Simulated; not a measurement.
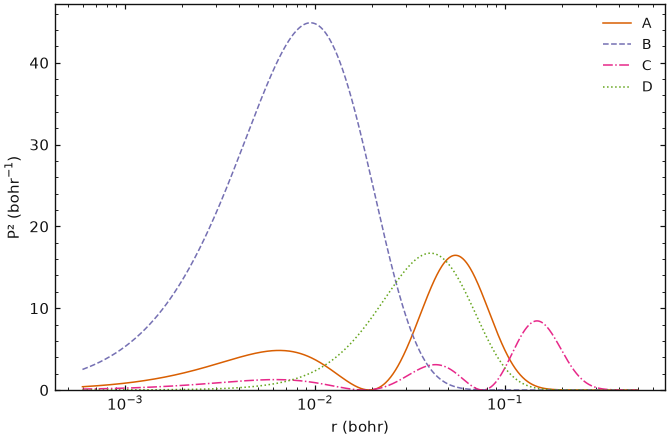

System: the Po⁷³⁺ ion, configuration [Ne] 3s1. Method: Dirac Kohn-Sham, PBEsol, spin-unpolarised, spherical densities, point nucleus; computed with the in-house radial solver.

```
Z 84
configuration [Ne] 3s1
relativity Dirac
functional pbe_sol,pbe_sol
spin unpolarised
j_filling energy
nucleus point
c 137.035999084
```

The plot shows the radial probability densities P² (large components) of 2s, 3s, 2p1/2 and 1s.

> Which curve belongs to which orbital?

A is 2s; B is 1s; C is 3s; D is 2p1/2. 1s: outer maximum at 0.00947 bohr, ⟨r⟩ = 0.0155 bohr, 0 nodes, eigenvalue −100.1 keV; 2p1/2: outer maximum at 0.0400 bohr, ⟨r⟩ = 0.0521 bohr, 0 nodes, eigenvalue −22.85 keV; 2s: outer maximum at 0.0551 bohr, ⟨r⟩ = 0.0637 bohr, 1 node, eigenvalue −23.40 keV; 3s: outer maximum at 0.148 bohr, ⟨r⟩ = 0.154 bohr, 2 nodes, eigenvalue −9659 eV.

Cost: the run behind this took 0.05 s of wall time on one thread (processor not recorded).
